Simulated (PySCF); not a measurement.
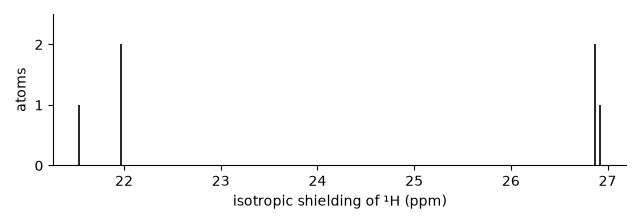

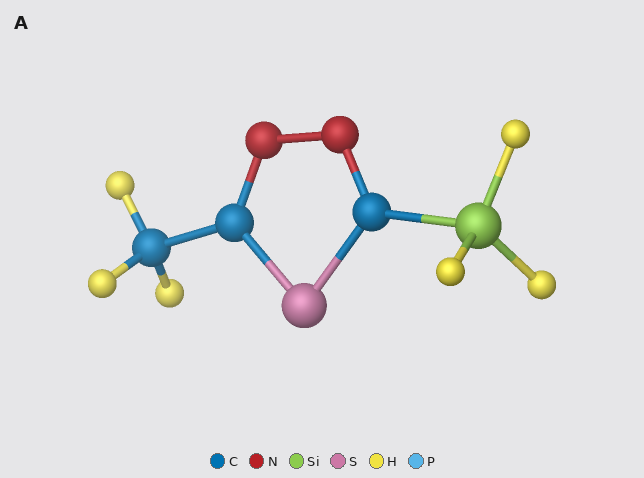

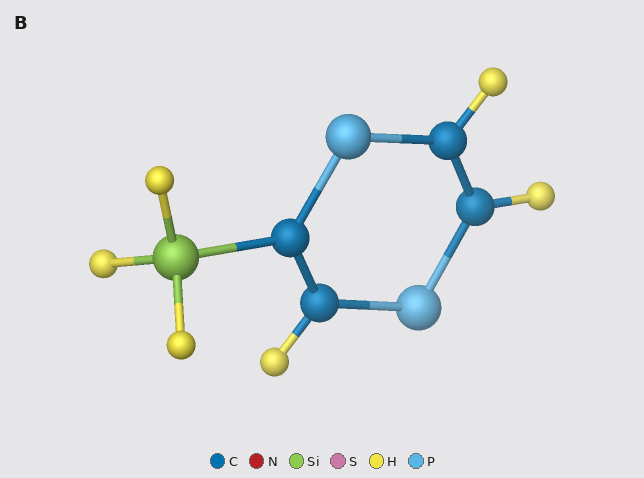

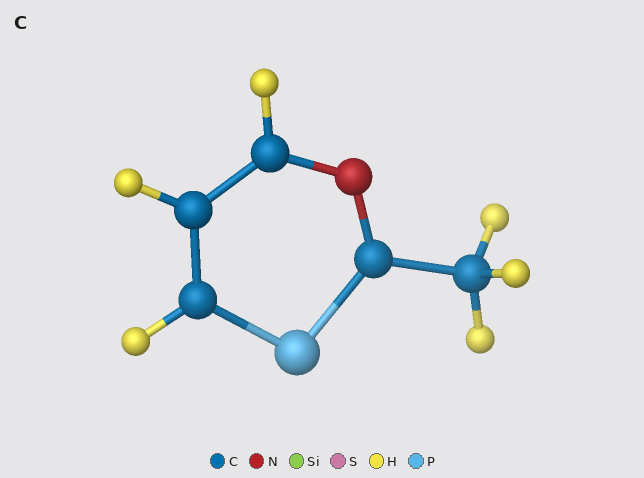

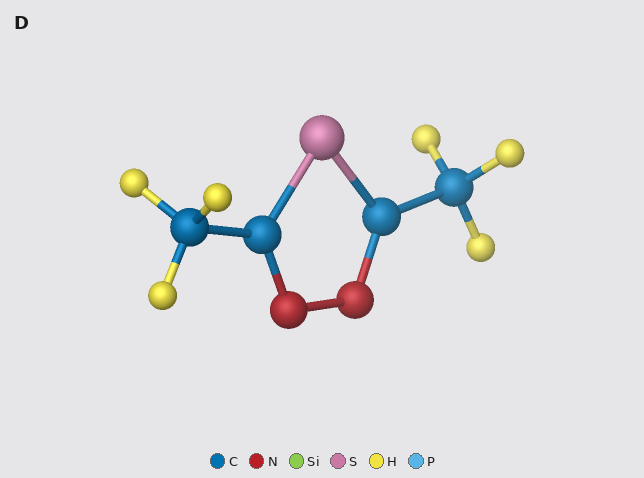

The sticks are computed shieldings of one of the molecules, for one fixed geometry (GFN2-xTB) with near-equal lines merged to their mean. Low shielding means a high chemical shift. Method: GIAO PBE0/pcSseg-1 NMR shielding, non-relativistic, gas phase (PySCF 2.14.0).

Question: Which molecule gives this pattern?

Answer: B, `[SiH3]c1cpccp1`. Its 6 H atoms give lines at 21.54, 21.96 (2 atoms), 26.87 (2 atoms), 26.92 ppm.

The geometry is semi-empirical. Around P, Si such bond lengths and angles can be off by a tenth of an ångström or more and by several degrees, and values that hang on the shape move with them.

Time and hardware: 4 timed runs behind this (PBE0/pcSseg-1 NMR shielding; inputs of 13 atoms) took 49 to 86 s of wall time each, on one thread (processor not recorded).
